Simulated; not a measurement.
# The potential step between two gates: Cl-GaAs-Cl chair bilayer, AA

Two oppositely charged gates put a neutral stack in a displacement field D. The voltage between them is D/ε₀ times an electrical distance, shorter than the real one because the stack screens.

**Method.** Plane waves with PAW datasets (the program's set soft_2), PBEsol-D3(BJ); isolated slab, charged sheets 5 Å from the outer atoms behind model barriers, atoms held. Voltages count from the uncharged case.

| run | D/ε₀ (V/nm) | step in an electron's potential, upper less lower gate (eV) |
| --- | --- | --- |
| run 1 | −3.619 | −3.979 |
| run 2 | −1.810 | −1.969 |
| run 3 | 0.000 | 0.000 |
| run 4 | 1.810 | 1.890 |
| run 5 | 3.619 | 3.699 |
| run 6 | 5.428 | ? |

**Question.** What value belongs in the row marked “?”, and how far can the other rows tell?

A least-squares line through the 5 rows shown has slope 1.0618 and intercept −0.0718; no row lies more than 0.072 eV off it. The size of the slope, 1.062 nm, is the electrical distance; the sheets are 2.265 nm apart, and screening reaches beyond the outer atoms. At 5.428 it gives 1.0618 × 5.428 + (−0.0718) = 5.692 eV, beyond the rows fitted. Rounding and scatter of the rows alone allow about ±0.108 eV there.

The run itself gives 5.510 eV: a miss of −0.182 eV, or 3.3 % of the value. Screening changes with the field.

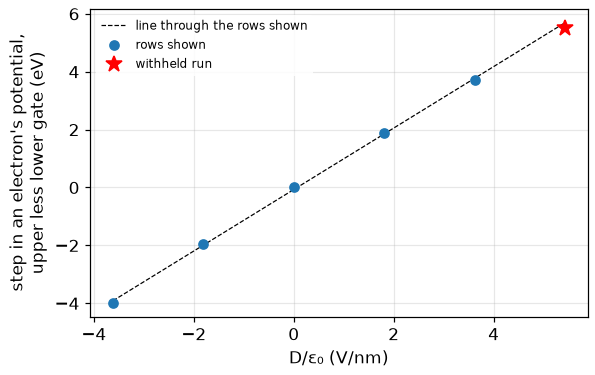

The fit and the withheld run.

Caveats: The gates are model sheets, not atoms.

Measured cost of this study's runs, whether or not they are used above (PBEsol-D3(BJ), GaAsCl2, 8 atoms, cutoff 420 eV), all on 4 threads of Arm Neoverse V1, shared host:

| run | k-mesh | runs | wall time |
| --- | --- | --- | --- |
| cell relaxation | 12×12×1 | 1 | 3.5 min |
| SCF, bands and DOS | 24×24×1 | 3 | 2.8 to 3.1 min each |
| SCF and bands | 24×24×1 | 3 | 2.8 to 3 min each |
